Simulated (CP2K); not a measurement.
# CH6GeOS (SMILES SC[O][GeH3]) at PM6

What is the vertical electron affinity of CH6GeOS at PM6? 

Program for the calculation: CP2K 2026.2.

5 further runs of the same task are left out: 2 that didn't finish, 3 set aside as unsound or not needed.

### 1 The structure to begin with

CH6GeOS: 10 atoms, total charge 0, spin state singlet. SMILES: `SC[O][GeH3]`. The shape comes from GFN2-xTB, which is rough for such elements, and wasn't checked as a minimum. This is one conformer, not always the lowest.

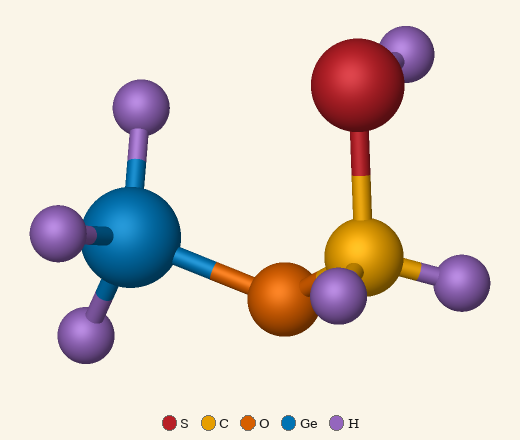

The structure, seen from a chosen angle (sulfur red, carbon amber, oxygen orange, germanium blue, hydrogen purple).

### 2 Energy and gradient at PM6

molecule.inp

```
&GLOBAL
  PROJECT molecule
  RUN_TYPE ENERGY_FORCE
  PRINT_LEVEL MEDIUM
&END

&FORCE_EVAL
  METHOD QS
  &DFT
    CHARGE 0
    MULTIPLICITY 1
    &QS
      METHOD PM6
      EPS_DEFAULT 1.0E-10
      &SE
        &COULOMB
          CUTOFF [angstrom] 50
          RC_RANGE [angstrom] 0
        &END
        &EXCHANGE
          CUTOFF [angstrom] 50
          RC_RANGE [angstrom] 0
        &END
      &END
    &END
    &POISSON
      PERIODIC NONE
      POISSON_SOLVER ANALYTIC
    &END
    # self-consistent field
    &SCF
      SCF_GUESS ATOMIC
      EPS_SCF 1.0E-07
      MAX_SCF 100
      ADDED_MOS 8
      &DIAGONALIZATION
        ALGORITHM STANDARD
      &END
      &MIXING
        METHOD DIRECT_P_MIXING
        ALPHA 0.4
      &END
    &END
    # extra output
    &PRINT
      &MOMENTS
        PERIODIC F
        REFERENCE COM
        MAX_MOMENT 1
      &END
      &MO ON
        ENERGIES T
        OCCUPATION_NUMBERS T
        NDIGITS 6
        &EACH
          QS_SCF 0
        &END
        ADD_LAST NUMERIC
      &END
      &HIRSHFELD OFF
      &END
    &END
  &END
  # structure
  &SUBSYS
    # box in angstrom
    &CELL
      ABC [angstrom] 12 11 12
      PERIODIC NONE
    &END
    &COORD
      S      6.951235     6.997670     5.095055
      C      7.331685     5.320090     5.709605
      O      6.212385     4.591020     6.034195
      Ge     4.777245     5.277530     6.820595
      H      6.332995     6.606360     3.982965
      H      7.978245     5.495740     6.575825
      H      7.892545     4.791410     4.934575
      H      4.085175     4.002330     7.144135
      H      5.203495     6.073820     8.017035
      H      4.021755     6.120820     5.838165
    &END
  &END
  # extra output
  &PRINT
    &FORCES ON
    &END
  &END
&END
```

Command:

```console
$ OMP_NUM_THREADS=1 cp2k.psmp -i molecule.inp -o molecule.out
```

Output:

```text
CP2K| version string:                                       CP2K version 2026.2
[...]
 GLOBAL| Method name                                                        CP2K
[...]
 GLOBAL| Run type                                                   ENERGY_FORCE
[...]
                             - Atoms:                                         10
[...]
                             - Spherical basis functions:                     27
[...]
 Number of electrons:                                                         26
[...]
     1 P_Mix/Diag. 0.40E+00    0.0     0.78331102       -22.0100007403 -2.20E+01
[...]
    37 DIIS/Diag.  0.97E-07    0.0     0.00000010       -27.5524367025 -7.82E-14
  *** SCF run converged in    37 steps ***
  Core-core repulsion energy [eV]:                           1577.97119969033838
  Core Hamiltonian energy [eV]:                             -1194.33061372388124
  Two-electron integral energy [eV]:                        -2266.76103452084817
  Electronic energy [eV]:                                   -2327.71113098430578
  Total energy [eV]:                                         -749.73993129396695
  Atomic reference energy [eV]:                               748.53597976183005
  Heat of formation [kcal/mol]:                               -27.76378409385050
[...]
 SE_DIPOLE| Moment [Debye]          1.34991866      -0.15810221      -0.66507760
 SE_DIPOLE| Derivative [a.u.]       0.00000000       0.00000000       0.00000000
 ENERGY| Total FORCE_EVAL ( QS ) energy [hartree]            -27.552436702454784
 FORCES| Atomic forces [hartree/bohr]
 FORCES|   Atom     x               y               z               |f|
 FORCES|      1 -2.02514802E-03  8.66028937E-03  2.75646414E-03   9.31127977E-03
 FORCES|      2  3.60024216E-03  4.39224986E-04  5.34839806E-03   6.46219963E-03
 FORCES|      3  2.56052969E-02 -4.17654622E-03 -1.75788703E-02   3.13383383E-02
 FORCES|      4 -2.30157134E-02  1.29632117E-02  1.40440795E-02   2.99166190E-02
 FORCES|      5 -5.87609964E-03  1.09210509E-03 -1.09769774E-02   1.24986109E-02
 FORCES|      6  3.46657543E-03 -3.02967416E-03  9.62797871E-03   1.06721153E-02
 FORCES|      7  1.25965581E-05 -1.04299172E-02 -4.29082837E-03   1.12780557E-02
 FORCES|      8 -4.75894871E-03 -1.19303873E-02  2.71937948E-03   1.31292330E-02
 FORCES|      9  4.84286523E-03  2.97862576E-03  5.98177139E-03   8.25270525E-03
 FORCES|     10 -1.85166654E-03  3.43306797E-03 -7.63139529E-03   8.57046199E-03
 FORCES| Sum    -3.60822483E-16  9.71445147E-17  9.71445147E-17
 FORCES| Total atomic force                                       3.86091929E-16
[...]
```

Run time: 0.48 s. Hardware: 1 thread of Arm Neoverse N1, shared host; peak memory 0.14 GiB.

### 3 The doublet anion

molecule.inp

```
&GLOBAL
   PROJECT_NAME molecule
   RUN_TYPE ENERGY_FORCE
   PRINT_LEVEL MEDIUM
&END GLOBAL

&FORCE_EVAL
   METHOD Quickstep
   &DFT
      CHARGE -1
      MULTIPLICITY 2
      UNRESTRICTED_KOHN_SHAM T
      &QS
         METHOD PM6
         EPS_DEFAULT 1.0E-10
         &SE
            &COULOMB
               CUTOFF [angstrom] 50
               RC_RANGE [angstrom] 0
            &END COULOMB
            &EXCHANGE
               CUTOFF [angstrom] 50
               RC_RANGE [angstrom] 0
            &END EXCHANGE
         &END SE
      &END QS
      # cluster boundary conditions
      &POISSON
         PERIODIC NONE
         POISSON_SOLVER ANALYTIC
      &END POISSON
      # self-consistent field
      &SCF
         SCF_GUESS ATOMIC
         EPS_SCF 1.0E-07
         MAX_SCF 80
         &DIAGONALIZATION
            ALGORITHM STANDARD
         &END DIAGONALIZATION
         &MIXING
            METHOD DIRECT_P_MIXING
            ALPHA 0.4
         &END MIXING
      &END SCF
      # extra output
      &PRINT
         &MOMENTS
            PERIODIC F
            REFERENCE COM
            MAX_MOMENT 1
         &END MOMENTS
         &MO ON
            ENERGIES T
            OCCUPATION_NUMBERS T
            NDIGITS 6
            &EACH
               QS_SCF 0
            &END EACH
            ADD_LAST NUMERIC
         &END MO
         &HIRSHFELD OFF
         &END HIRSHFELD
      &END PRINT
   &END DFT
   # structure
   &SUBSYS
      # box in angstrom
      &CELL
         ABC [angstrom] 12 11 12
         PERIODIC NONE
      &END CELL
      &COORD
         S      6.951235     6.997670     5.095055
         C      7.331685     5.320090     5.709605
         O      6.212385     4.591020     6.034195
         Ge     4.777245     5.277530     6.820595
         H      6.332995     6.606360     3.982965
         H      7.978245     5.495740     6.575825
         H      7.892545     4.791410     4.934575
         H      4.085175     4.002330     7.144135
         H      5.203495     6.073820     8.017035
         H      4.021755     6.120820     5.838165
      &END COORD
   &END SUBSYS
   # extra output
   &PRINT
      &FORCES ON
      &END FORCES
   &END PRINT
&END FORCE_EVAL
```

Command:

```console
$ OMP_NUM_THREADS=1 cp2k.psmp -i molecule.inp -o molecule.out
```

Output:

```text
CP2K| version string:                                       CP2K version 2026.2
[...]
 GLOBAL| Method name                                                        CP2K
[...]
 GLOBAL| Run type                                                   ENERGY_FORCE
[...]
                             - Atoms:                                         10
[...]
                             - Spherical basis functions:                     27
[...]
 Number of electrons:                                                         14
[...]
     1 P_Mix/Diag. 0.40E+00    0.0     0.38599728       -22.1488270286 -2.21E+01
[...]
    36 DIIS/Diag.  0.83E-07    0.0     0.00000008       -27.5649759747 -1.92E-13
  *** SCF run converged in    36 steps ***
  Core-core repulsion energy [eV]:                           1577.97119969033838
  Core Hamiltonian energy [eV]:                             -1218.18057397613597
  Two-electron integral energy [eV]:                        -2219.74353591576801
  Electronic energy [eV]:                                   -2328.05234193401975
  Total energy [eV]:                                         -750.08114224368137
  Atomic reference energy [eV]:                               748.53597976183005
  Heat of formation [kcal/mol]:                               -35.63229614393015
[...]
 SE_DIPOLE| Moment [Debye]          0.88802693      -0.39418893      -0.25343452
 SE_DIPOLE| Derivative [a.u.]       0.00000000       0.00000000       0.00000000
 ENERGY| Total FORCE_EVAL ( QS ) energy [hartree]            -27.564975974676912
 FORCES| Atomic forces [hartree/bohr]
 FORCES|   Atom     x               y               z               |f|
 FORCES|      1  3.46787861E-04  2.11196128E-02 -5.87985314E-03   2.19255782E-02
 FORCES|      2 -1.26537677E-03 -2.93722352E-02  1.83253094E-02   3.46431283E-02
 FORCES|      3  7.32520027E-02 -1.77626531E-02 -4.38240718E-02   8.71889730E-02
 FORCES|      4 -6.76898808E-02  3.11447527E-02  3.84593509E-02   8.38512806E-02
 FORCES|      5 -7.85584038E-03  1.92345899E-03 -9.39848191E-03   1.23994107E-02
 FORCES|      6  2.92428400E-03  9.78992076E-04  6.26317919E-03   6.98120877E-03
 FORCES|      7  1.05817198E-03 -3.72503845E-03 -4.57636128E-03   5.99489132E-03
 FORCES|      8 -3.14875143E-03 -1.03621206E-02  1.86035479E-03   1.09885895E-02
 FORCES|      9  3.90220034E-03  2.76392411E-03  5.06333264E-03   6.96446562E-03
 FORCES|     10 -1.52359744E-03  3.29130670E-03 -6.29275873E-03   7.26311650E-03
 FORCES| Sum     1.94289029E-16  1.94289029E-16  1.38777878E-16
 FORCES| Total atomic force                                       3.07824225E-16
[...]
```

Run time: 0.52 s. Hardware: 1 thread of Arm Neoverse N1, shared host; peak memory 0.14 GiB.

### 4 What came out

At PM6:

| quantity | value |
| --- | --- |
| singlet CH6GeOS: total energy | -27.55244 Eh |
| singlet CH6GeOS: dipole moment | 1.51 D |
| singlet CH6GeOS: HOMO energy | -9.29 eV |
| singlet CH6GeOS: LUMO energy | 0.18 eV |
| singlet CH6GeOS: HOMO–LUMO gap | 9.46 eV |
| singlet CH6GeOS: heat of formation at this unrelaxed shape | -27.8 kcal/mol |
| singlet CH6GeOS: largest force on an atom | 1.611 eV/Å |
| doublet anion: total energy | -27.56498 Eh |
| doublet anion: HOMO energy (highest over α and β) | -0.97 eV |
| doublet anion: heat of formation at this unrelaxed shape | -35.6 kcal/mol |
| doublet anion: largest force on an atom | 4.483 eV/Å |
| vertical electron affinity (to the doublet anion) | 0.341 eV |

In words: At fixed nuclei the extra electron is bound by 0.34 eV (32.9 kJ/mol). The largest force (singlet CH6GeOS) is 1.61 eV/Å: the shape isn't a stationary point for this species at this level. A minimal valence basis can't be trusted even for the sign of an electron affinity.
